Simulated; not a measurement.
# BNH7OF: molecular dynamics (part 2 of 2)

BNH7OF; UKS PBE-D4/6-31G. It belongs to a series of runs on one base structure; here: dynamics from the start.

Geometry of the input (Å):
```
B  0.1855  -1.4237  -0.5441
F  0.6904  -0.9090  0.9713
H  1.0698  -2.0290  -1.0025
H  -0.8911  -1.8431  -0.3973
H  -0.3300  0.8580  -0.3987
O  0.0403  0.1067  -1.3663
H  0.1605  0.1554  1.1845
N  -0.4662  1.2870  0.8606
H  0.9397  0.3516  -1.5843
H  0.0199  2.1367  1.0933
H  -1.4188  1.3095  1.1834
```

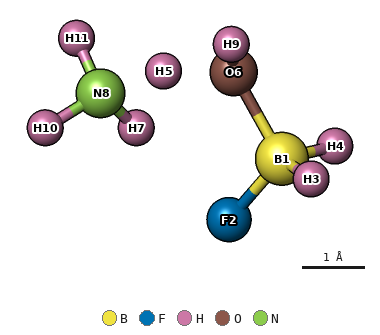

Figure 1. The geometry at step 131 of the log (ball-and-stick view, seen at a tilt; atoms are numbered from 1 in the order of the input).

Output, continued
```
md step   103: t =    51.50 fs  T =   842.9 K  F+E_penalty+E_count = -7035.73161252 eV  E_kin = 0.980534 eV  conserved = -7034.75107876 eV  (29 SCF iters, 3 dispersion substeps)
md step   104: t =    52.00 fs  T =   832.6 K  F+E_penalty+E_count = -7035.71854946 eV  E_kin = 0.968558 eV  conserved = -7034.74999169 eV  (29 SCF iters, 3 dispersion substeps)
md step   105: t =    52.50 fs  T =   811.0 K  F+E_penalty+E_count = -7035.69252310 eV  E_kin = 0.943458 eV  conserved = -7034.74906466 eV  (29 SCF iters, 3 dispersion substeps)
md step   106: t =    53.00 fs  T =   789.9 K  F+E_penalty+E_count = -7035.66751374 eV  E_kin = 0.918926 eV  conserved = -7034.74858761 eV  (29 SCF iters, 3 dispersion substeps)
md step   107: t =    53.50 fs  T =   776.0 K  F+E_penalty+E_count = -7035.65137265 eV  E_kin = 0.902799 eV  conserved = -7034.74857395 eV  (29 SCF iters, 3 dispersion substeps)
md step   108: t =    54.00 fs  T =   770.6 K  F+E_penalty+E_count = -7035.64534280 eV  E_kin = 0.896502 eV  conserved = -7034.74884061 eV  (29 SCF iters, 3 dispersion substeps)
md step   109: t =    54.50 fs  T =   771.4 K  F+E_penalty+E_count = -7035.64658618 eV  E_kin = 0.897411 eV  conserved = -7034.74917480 eV  (29 SCF iters, 3 dispersion substeps)
md step   110: t =    55.00 fs  T =   775.0 K  F+E_penalty+E_count = -7035.65113651 eV  E_kin = 0.901583 eV  conserved = -7034.74955366 eV  (29 SCF iters, 3 dispersion substeps)
md step   111: t =    55.50 fs  T =   777.0 K  F+E_penalty+E_count = -7035.65409143 eV  E_kin = 0.903865 eV  conserved = -7034.75022606 eV  (27 SCF iters, 3 dispersion substeps)
md step   112: t =    56.00 fs  T =   769.2 K  F+E_penalty+E_count = -7035.64623834 eV  E_kin = 0.894880 eV  conserved = -7034.75135839 eV  (26 SCF iters, 3 dispersion substeps)
md step   113: t =    56.50 fs  T =   739.2 K  F+E_penalty+E_count = -7035.61241501 eV  E_kin = 0.859970 eV  conserved = -7034.75244528 eV  (26 SCF iters, 3 dispersion substeps)
md step   114: t =    57.00 fs  T =   676.5 K  F+E_penalty+E_count = -7035.53942892 eV  E_kin = 0.787041 eV  conserved = -7034.75238760 eV  (26 SCF iters, 3 dispersion substeps)
md step   115: t =    57.50 fs  T =   585.4 K  F+E_penalty+E_count = -7035.43164012 eV  E_kin = 0.681063 eV  conserved = -7034.75057752 eV  (27 SCF iters, 3 dispersion substeps)
md step   116: t =    58.00 fs  T =   490.8 K  F+E_penalty+E_count = -7035.31881761 eV  E_kin = 0.570989 eV  conserved = -7034.74782842 eV  (28 SCF iters, 3 dispersion substeps)
md step   117: t =    58.50 fs  T =   427.9 K  F+E_penalty+E_count = -7035.24362500 eV  E_kin = 0.497761 eV  conserved = -7034.74586409 eV  (27 SCF iters, 3 dispersion substeps)
md step   118: t =    59.00 fs  T =   421.5 K  F+E_penalty+E_count = -7035.23615420 eV  E_kin = 0.490299 eV  conserved = -7034.74585539 eV  (28 SCF iters, 3 dispersion substeps)
md step   119: t =    59.50 fs  T =   471.5 K  F+E_penalty+E_count = -7035.29620948 eV  E_kin = 0.548564 eV  conserved = -7034.74764555 eV  (27 SCF iters, 3 dispersion substeps)
md step   120: t =    60.00 fs  T =   554.4 K  F+E_penalty+E_count = -7035.39509242 eV  E_kin = 0.644977 eV  conserved = -7034.75011583 eV  (27 SCF iters, 3 dispersion substeps)
md step   121: t =    60.50 fs  T =   636.4 K  F+E_penalty+E_count = -7035.49237150 eV  E_kin = 0.740395 eV  conserved = -7034.75197694 eV  (27 SCF iters, 3 dispersion substeps)
md step   122: t =    61.00 fs  T =   690.5 K  F+E_penalty+E_count = -7035.55573644 eV  E_kin = 0.803229 eV  conserved = -7034.75250749 eV  (27 SCF iters, 3 dispersion substeps)
md step   123: t =    61.50 fs  T =   705.7 K  F+E_penalty+E_count = -7035.57273295 eV  E_kin = 0.820919 eV  conserved = -7034.75181354 eV  (28 SCF iters, 3 dispersion substeps)
md step   124: t =    62.00 fs  T =   687.5 K  F+E_penalty+E_count = -7035.55026356 eV  E_kin = 0.799794 eV  conserved = -7034.75046983 eV  (27 SCF iters, 3 dispersion substeps)
md step   125: t =    62.50 fs  T =   651.2 K  F+E_penalty+E_count = -7035.50659507 eV  E_kin = 0.757582 eV  conserved = -7034.74901293 eV  (28 SCF iters, 3 dispersion substeps)
md step   126: t =    63.00 fs  T =   615.0 K  F+E_penalty+E_count = -7035.46315670 eV  E_kin = 0.715426 eV  conserved = -7034.74773039 eV  (28 SCF iters, 3 dispersion substeps)
md step   127: t =    63.50 fs  T =   595.5 K  F+E_penalty+E_count = -7035.43956579 eV  E_kin = 0.692808 eV  conserved = -7034.74675826 eV  (28 SCF iters, 3 dispersion substeps)
md step   128: t =    64.00 fs  T =   605.6 K  F+E_penalty+E_count = -7035.45081964 eV  E_kin = 0.704543 eV  conserved = -7034.74627686 eV  (27 SCF iters, 3 dispersion substeps)
md step   129: t =    64.50 fs  T =   651.1 K  F+E_penalty+E_count = -7035.50407114 eV  E_kin = 0.757504 eV  conserved = -7034.74656703 eV  (28 SCF iters, 3 dispersion substeps)
md step   130: t =    65.00 fs  T =   727.7 K  F+E_penalty+E_count = -7035.59435522 eV  E_kin = 0.846530 eV  conserved = -7034.74782524 eV  (28 SCF iters, 3 dispersion substeps)
md step   131: t =    65.50 fs  T =   818.4 K  F+E_penalty+E_count = -7035.70198213 eV  E_kin = 0.952088 eV  conserved = -7034.74989439 eV  (26 SCF iters, 3 dispersion substeps)
md step   132: t =    66.00 fs  T =   896.8 K  F+E_penalty+E_count = -7035.79540454 eV  E_kin = 1.043229 eV  conserved = -7034.75217546 eV  (28 SCF iters, 3 dispersion substeps)
md step   133: t =    66.50 fs  T =   934.4 K  F+E_penalty+E_count = -7035.84077815 eV  E_kin = 1.087004 eV  conserved = -7034.75377409 eV  (26 SCF iters, 3 dispersion substeps)
md step   134: t =    67.00 fs  T =   912.9 K  F+E_penalty+E_count = -7035.81586037 eV  E_kin = 1.062057 eV  conserved = -7034.75380370 eV  (27 SCF iters, 3 dispersion substeps)
md step   135: t =    67.50 fs  T =   835.0 K  F+E_penalty+E_count = -7035.72325743 eV  E_kin = 0.971398 eV  conserved = -7034.75185992 eV  (28 SCF iters, 3 dispersion substeps)
md step   136: t =    68.00 fs  T =   728.1 K  F+E_penalty+E_count = -7035.59557731 eV  E_kin = 0.847024 eV  conserved = -7034.74855327 eV  (27 SCF iters, 3 dispersion substeps)
md step   137: t =    68.50 fs  T =   635.7 K  F+E_penalty+E_count = -7035.48510364 eV  E_kin = 0.739587 eV  conserved = -7034.74551631 eV  (28 SCF iters, 3 dispersion substeps)
md step   138: t =    69.00 fs  T =   596.8 K  F+E_penalty+E_count = -7035.43878133 eV  E_kin = 0.694298 eV  conserved = -7034.74448344 eV  (28 SCF iters, 3 dispersion substeps)
md step   139: t =    69.50 fs  T =   624.4 K  F+E_penalty+E_count = -7035.47237923 eV  E_kin = 0.726354 eV  conserved = -7034.74602513 eV  (27 SCF iters, 3 dispersion substeps)
md step   140: t =    70.00 fs  T =   698.9 K  F+E_penalty+E_count = -7035.56215458 eV  E_kin = 0.813085 eV  conserved = -7034.74907001 eV  (28 SCF iters, 3 dispersion substeps)
md step   141: t =    70.50 fs  T =   781.2 K  F+E_penalty+E_count = -7035.66064269 eV  E_kin = 0.908858 eV  conserved = -7034.75178507 eV  (28 SCF iters, 3 dispersion substeps)
md step   142: t =    71.00 fs  T =   834.6 K  F+E_penalty+E_count = -7035.72393583 eV  E_kin = 0.970961 eV  conserved = -7034.75297504 eV  (29 SCF iters, 3 dispersion substeps)
md step   143: t =    71.50 fs  T =   840.6 K  F+E_penalty+E_count = -7035.73045387 eV  E_kin = 0.977859 eV  conserved = -7034.75259464 eV  (28 SCF iters, 3 dispersion substeps)
md step   144: t =    72.00 fs  T =   801.0 K  F+E_penalty+E_count = -7035.68307671 eV  E_kin = 0.931839 eV  conserved = -7034.75123744 eV  (28 SCF iters, 3 dispersion substeps)
md step   145: t =    72.50 fs  T =   732.0 K  F+E_penalty+E_count = -7035.60102784 eV  E_kin = 0.851514 eV  conserved = -7034.74951427 eV  (28 SCF iters, 3 dispersion substeps)
md step   146: t =    73.00 fs  T =   655.5 K  F+E_penalty+E_count = -7035.51045893 eV  E_kin = 0.762608 eV  conserved = -7034.74785112 eV  (29 SCF iters, 3 dispersion substeps)
md step   147: t =    73.50 fs  T =   593.7 K  F+E_penalty+E_count = -7035.43724790 eV  E_kin = 0.690665 eV  conserved = -7034.74658335 eV  (29 SCF iters, 3 dispersion substeps)
md step   148: t =    74.00 fs  T =   563.2 K  F+E_penalty+E_count = -7035.40119058 eV  E_kin = 0.655157 eV  conserved = -7034.74603380 eV  (29 SCF iters, 3 dispersion substeps)
md step   149: t =    74.50 fs  T =   571.1 K  F+E_penalty+E_count = -7035.41077063 eV  E_kin = 0.664356 eV  conserved = -7034.74641474 eV  (29 SCF iters, 3 dispersion substeps)
these checks for a lower state are left out or cut short: starts, cluster_reference, orbital_swaps, neighbouring_geometries, increment
700 factors; integrals over basis functions are off by at most 2.1e-4 eV
mean field -7035.33508441 eV, -258.5437956307 hartree, gradient 1.1e-5 eV, S^2 0.000000; 0 other end points of the search recorded, 0 dependent functions left out
the calculation of the forces begins
reference -7035.33511233 eV, -258.5437966569 hartree; 18, 18 occupied and 32, 32 virtual orbitals, 700 factors
700 factors; integrals over basis functions are off by at most 2.1e-4 eV
mean field evaluation 1184: about -7035.3347 eV, gradient 2.7e-1 eV
mean field -7035.33508441 eV, -258.5437956307 hartree, gradient 1.1e-5 eV, S^2 0.000000; 1 other end points of the search recorded, 0 dependent functions left out
the calculation of the forces begins
reference -7035.33511233 eV, -258.5437966569 hartree; 18, 18 occupied and 32, 32 virtual orbitals, 700 factors
md step   150: t =    75.00 fs  T =   612.3 K  F+E_penalty+E_count = -7035.45995795 eV  E_kin = 0.712284 eV  conserved = -7034.74767387 eV  (27 SCF iters, 3 dispersion substeps)
```

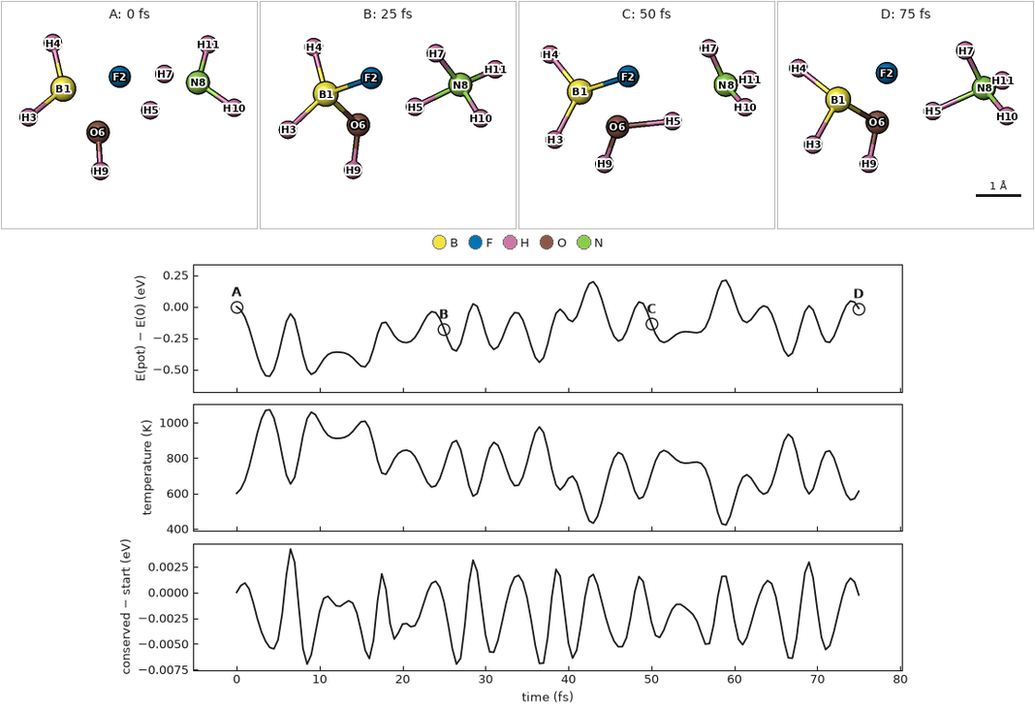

Figure 2. Frames of the molecular dynamics (ball-and-stick, seen at a tilt) above the curves, on which the letters mark them. The trajectory kept here has 151 frames over 75 fs. The temperature starts at 600 K, ranges from 421 to 1072 K and averages 685 K over the second half. The potential energy ends 0.015 eV below its first value. The conserved quantity stays within 0.011 eV. After an unweighted best fit of the last frame on the first, the root-mean-square displacement is 0.60 Å, and H7 has moved furthest (0.96 Å).

```
Total energy: -7035.45998587 eV, -258.5483856747 hartree
Atom 0 at     0.424190    -1.385721    -0.648050 Å, force     1.661601    -0.599882     0.660225 eV/Å
Atom 1 at     0.692396    -1.149771     0.918045 Å, force    -1.011451    -0.057348    -1.927389 eV/Å
Atom 2 at     1.576990    -1.655250    -1.204775 Å, force    -1.078808     0.624392     0.561204 eV/Å
Atom 3 at    -0.381266    -2.231689    -1.033015 Å, force    -0.109362     0.243878     0.852425 eV/Å
Atom 4 at    -0.135567     0.857019    -0.130745 Å, force    -0.793608     0.247596    -1.095324 eV/Å
Atom 5 at    -0.085647     0.033547    -1.133015 Å, force    -0.255366    -0.213016     1.524609 eV/Å
Atom 6 at    -0.747327     0.666222     1.373761 Å, force     0.014592     1.753646    -0.397143 eV/Å
Atom 7 at    -0.536789     1.581416     0.823892 Å, force     1.949874    -1.380839     0.892589 eV/Å
Atom 8 at     0.544398     0.294026    -1.800889 Å, force     0.830075     0.634076    -1.168621 eV/Å
Atom 9 at     0.423352     1.974948     1.199762 Å, force    -2.695663    -0.285841    -0.554690 eV/Å
Atom 10 at    -1.348042     2.234438     0.600177 Å, force     1.488115    -0.966660     0.652115 eV/Å
Dipole moment:    -0.345270     1.628332     0.270971 e Å
```

Trajectory as extended XYZ (Å, eV, eV/Å), 9 of the 151 frames kept, from step=0 to step=150
```
11
Properties=species:S:1:pos:R:3:forces:R:3 step=0 time_fs=0.0 energy=-7035.44543 temperature=600.0
B     0.1855   -1.4237   -0.5441    0.1278   2.5864   0.4246
F     0.6904   -0.9090    0.9713    0.2133  -1.1730  -1.1012
H     1.0698   -2.0290   -1.0025    0.7189  -0.3561  -0.3962
H    -0.8911   -1.8431   -0.3973   -0.8544  -0.2721  -0.0170
H    -0.3300    0.8580   -0.3987   -0.2956   0.6835   1.1170
O     0.0403    0.1067   -1.3663   -1.0086  -2.1639   1.7062
H     0.1605    0.1554    1.1845   -1.3291   2.5032  -0.2065
N    -0.4662    1.2870    0.8606    1.4183  -2.8979  -1.2455
H     0.9397    0.3516   -1.5843    1.3910   0.4183  -0.6724
H     0.0199    2.1367    1.0933    0.4001   0.6301   0.1644
H    -1.4188    1.3095    1.1834   -0.7816   0.0415   0.2266
11
Properties=species:S:1:pos:R:3:forces:R:3 step=19 time_fs=9.5 energy=-7035.96641 temperature=1044.4
B     0.1814   -1.3725   -0.5252    2.0205   0.7927  -0.4716
F     0.7024   -0.9335    0.9040   -0.9175  -0.5085  -0.2001
H     1.2237   -1.8845   -1.0324   -0.8541   0.1655   0.1682
H    -0.8336   -2.0395   -0.6259   -0.0160   0.4497   0.4975
H    -0.4223    1.0072   -0.2715    0.4740  -1.4034  -0.0810
O     0.0423    0.0718   -1.2503   -1.7404  -1.0668   0.6379
H    -0.2024    0.4102    1.4249   -0.1233   0.5073  -1.7278
N    -0.4806    1.2842    0.8167    1.2508  -0.4073   1.0835
H     0.8985    0.2931   -1.5969    1.4691   0.3138  -0.7902
H     0.2295    1.9944    0.9665    0.4862   0.4139   0.2031
H    -1.3563    1.6641    1.0489   -2.0493   0.7432   0.6803
11
Properties=species:S:1:pos:R:3:forces:R:3 step=38 time_fs=19.0 energy=-7035.67662 temperature=794.8
B     0.2759   -1.2788   -0.5080   -0.3823  -4.3966  -0.6773
F     0.6827   -0.9798    0.8280    0.5238   0.2756   1.6419
H     1.1833   -1.8204   -1.1717   -0.2788   0.1241   0.2837
H    -0.8063   -1.9251   -0.5243    0.6095   0.3629   0.1022
H    -0.3251    0.6595   -0.4272   -0.7288   1.9091   0.4044
O     0.0412    0.0041   -1.1481   -1.4115   0.5730  -1.0010
H    -0.4627    0.4567    1.2131    0.0576  -1.8887   1.6933
N    -0.5162    1.3600    0.8324    0.8003  -0.3909  -1.9172
H     0.7507    0.2479   -1.7025    1.6511   1.0780  -1.5587
H     0.3590    1.8145    0.9009    1.2003   0.9494   0.4531
H    -1.2923    1.9018    1.0308   -2.0412   1.4042   0.5757
11
Properties=species:S:1:pos:R:3:forces:R:3 step=56 time_fs=28.0 energy=-7035.49518 temperature=643.5
B     0.3547   -1.3885   -0.5384   -2.1265   1.2354   0.3155
F     0.6820   -1.0151    0.8251    1.1930   0.3407   1.6152
H     1.1742   -1.8568   -1.2190    1.0224  -0.7994  -0.4731
H    -0.7584   -1.8321   -0.3749   -0.2805  -0.9573  -0.6549
H    -0.4843    1.0732   -0.2521    0.4740  -1.2150  -0.3569
O     0.0412    0.0087   -1.1441   -1.6957   0.9558   1.0423
H    -0.6013    0.6067    1.3039   -0.6312  -4.3583   2.1169
N    -0.5487    1.4205    0.8218    1.8851   3.1284  -1.7727
H     0.5325    0.3769   -1.8525    1.4378   0.3575  -1.8177
H     0.3628    1.7830    1.1027    0.6430   0.1121  -0.3898
H    -1.1995    2.1094    1.0771   -1.9213   1.2001   0.3753
11
Properties=species:S:1:pos:R:3:forces:R:3 step=75 time_fs=37.5 energy=-7035.74364 temperature=852.6
B     0.3378   -1.4897   -0.5873    0.7476   0.8739   1.4638
F     0.7205   -1.0410    0.8839   -0.7443  -0.4787  -1.6403
H     1.3080   -2.0596   -1.1585   -0.4920   0.9605   0.1187
H    -0.6629   -2.1974   -0.6362   -0.0570   0.5415   0.1183
H    -0.3606    0.8587   -0.3101    0.3303   0.3247  -0.8073
O     0.0197    0.0938   -1.1768   -1.0920  -2.1026   2.9512
H    -0.7771    0.6622    1.3080   -0.4600  -2.4018   1.5427
N    -0.5646    1.4977    0.8497    1.7662  -0.2031  -1.5623
H     0.4046    0.2346   -2.0135    0.9574   0.8471  -2.1389
H     0.3977    1.7354    1.1213   -0.2683   0.3857   0.0268
H    -1.2650    2.1789    1.0226   -0.6879   1.2528  -0.0727
11
Properties=species:S:1:pos:R:3:forces:R:3 step=94 time_fs=47.0 energy=-7035.64412 temperature=767.0
B     0.3398   -1.5024   -0.5265    2.1301   1.1351  -0.5030
F     0.7303   -1.0865    0.8831   -1.2843  -0.5001  -1.2786
H     1.4177   -1.7714   -1.1589   -0.9329   0.0396   0.4296
H    -0.6072   -2.2358   -0.8266    0.0912   0.5252   0.8102
H    -0.1410    0.9919   -0.4713   -0.4982  -1.7749  -0.1332
O     0.0023    0.0832   -1.2131   -1.0331   0.3571   3.5698
H    -0.8443    0.6832    1.3037   -0.5770  -1.5892   0.9644
N    -0.5740    1.5289    0.8865    2.7965   1.6654  -1.9863
H     0.2673    0.3074   -2.0790    0.8914   0.2145  -2.3547
H     0.3598    1.8670    1.1809   -0.5438  -0.4620   0.3012
H    -1.2072    2.2967    0.8106   -1.0398   0.3894   0.1806
11
Properties=species:S:1:pos:R:3:forces:R:3 step=112 time_fs=56.0 energy=-7035.64624 temperature=769.2
B     0.4389   -1.4268   -0.4775   -2.1116   0.1198  -1.4417
F     0.6952   -1.1447    0.8414    0.7238   1.0023   2.3274
H     1.3612   -1.5877   -1.1395    1.3935  -0.9641  -0.9809
H    -0.6305   -1.9941   -0.5268    0.1012  -0.5681  -0.5090
H    -0.2403    0.6883   -0.4535   -0.0082   1.6173   0.2973
O    -0.0229    0.0583   -1.2198   -0.8968  -1.7464   2.7527
H    -0.9113    0.7637    1.4137    0.1309  -0.0110  -0.3311
N    -0.5395    1.5642    0.8605    0.3376  -0.2377   1.6931
H     0.2417    0.3032   -2.0711    0.9332   0.9295  -2.3271
H     0.2686    1.9159    1.4869   -1.3303  -0.1845  -1.5182
H    -1.3249    2.2415    0.7795    0.7266   0.0429   0.0373
11
Properties=species:S:1:pos:R:3:forces:R:3 step=131 time_fs=65.5 energy=-7035.70198 temperature=818.4
B     0.4775   -1.3544   -0.5638   -1.1204  -1.5714   0.1714
F     0.6820   -1.1681    0.8741    0.5998   0.9687   0.0789
H     1.4413   -1.8191   -1.2171   -0.2936   0.7517   0.3051
H    -0.5291   -2.0726   -0.5701    0.1585  -0.0537  -0.6230
H    -0.2728    0.9527   -0.3521    0.5968  -1.0846   0.2319
O    -0.0609    0.0182   -1.1914   -0.6471   1.2080   2.1315
H    -0.9164    0.7304    1.3843    0.7480   0.9988  -0.4792
N    -0.5281    1.5705    0.8555   -0.3221   1.2617   0.6687
H     0.3685    0.3542   -1.9697    0.8895   0.2713  -1.3495
H     0.2339    2.0948    1.4461   -1.2461  -1.6481  -1.4019
H    -1.2831    2.3053    0.6936    0.6365  -1.1025   0.2662
11
Properties=species:S:1:pos:R:3:forces:R:3 step=150 time_fs=75.0 energy=-7035.45996 temperature=612.3
B     0.4242   -1.3857   -0.6480    1.6616  -0.5999   0.6602
F     0.6924   -1.1498    0.9180   -1.0115  -0.0573  -1.9274
H     1.5770   -1.6552   -1.2048   -1.0788   0.6244   0.5612
H    -0.3813   -2.2317   -1.0330   -0.1094   0.2439   0.8524
H    -0.1356    0.8570   -0.1307   -0.7936   0.2476  -1.0953
O    -0.0856    0.0335   -1.1330   -0.2554  -0.2130   1.5246
H    -0.7473    0.6662    1.3738    0.0146   1.7536  -0.3971
N    -0.5368    1.5814    0.8239    1.9499  -1.3808   0.8926
H     0.5444    0.2940   -1.8009    0.8301   0.6341  -1.1686
H     0.4234    1.9749    1.1998   -2.6957  -0.2858  -0.5547
H    -1.3480    2.2344    0.6002    1.4881  -0.9667   0.6521
```

Run time: the PBE-D4/6-31G dynamics run behind this (11 atoms in its input) took 7.2 min on one thread of Arm Neoverse V1, with a peak memory of 0.12 GiB. Launch command: `dft run input.yaml --threads 1 --pin off --max-ram 2048MiB --backend cpu --events-out ev --progress --plain --runs-dir out`. The host was shared with other jobs. The program was a development build.
